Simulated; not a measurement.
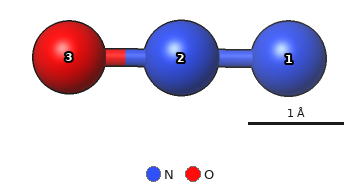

Figure 1. The structure as given in the input (ball-and-stick view, seen on its broad side; atoms are numbered from 1 in the order of the input). Bond lengths as drawn: N–N 1.14 Å and N–O 1.19 Å.

# Single-point calculation of N2O (charge +1)

System: N2O, charge +1, multiplicity 2.
Method: PBE/def2-TZVPP, UKS.

The geometry was optimised with wB97X-V/def2-SVP.

Input
```yaml
crystal:
  periodic: [false, false, false]
  atoms:
    - symbol: N
      position_ang: [-0.518806, 1.015220, -0.170242]
    - symbol: "N"
      position_ang: [-0.007652, 0.015005, -0.002533]
    - symbol: O
      position_ang: [0.526457, -1.030225, 0.172776]
basis:
  gaussian:
    orbitals: def2-TZVPP
total_charge: 1
magnetization:
  spin_polarized: true
  initial_magnetization: 1
hamiltonian:
  xc: pbe
```

Launch command:
```bash
dft run in.yaml --threads 1 --pin off --max-ram 3480MiB --events-out events.jsonl --progress --plain --runs-dir runs
```

Output
```
Functional definition: PBE
  name "PBE"
  parameter kappa = 0.804
  parameter beta = 0.06672455060314922
  exchange = pbe_x(kappa = kappa, mu = beta*pi^2/3)
  correlation = pbe_c(beta = beta)
461 factors; their error is unknown
mean field evaluation 1: about -5005.8211 eV, gradient 3.4e1 eV
mean field evaluation 2: about -4999.6886 eV, gradient 5.1e1 eV
mean field evaluation 4: about -5009.5246 eV, gradient 1.1e0 eV
mean field evaluation 8: about -5009.5257 eV, gradient 2.3e-1 eV
mean field evaluation 16: about -5009.5258 eV, gradient 2.7e-5 eV
mean field evaluation 32: about -5009.5258 eV, gradient 1.9e-6 eV
mean field -5009.52579697 eV, -184.0966774601 hartree, gradient 3.7e-6 eV, S^2 0.758606; 2 other end points of the search recorded, 0 dependent functions left out
reference -5009.52581306 eV, -184.0966780514 hartree; 11, 10 occupied and 82, 83 virtual orbitals, 461 factors
Total energy: -5009.52581306 eV, -184.0966780514 hartree
```

Results in brief

```tsv
quantity	value
outcome	converged
total energy	−184.096678 hartree
basis functions	93
⟨S²⟩	0.759
SCF solution under orbital rotations	stable
hardware	1 thread of Arm Neoverse V2, 24 GiB of memory available, shared host
wall time	9.6 s
peak memory	0.13 GiB
```
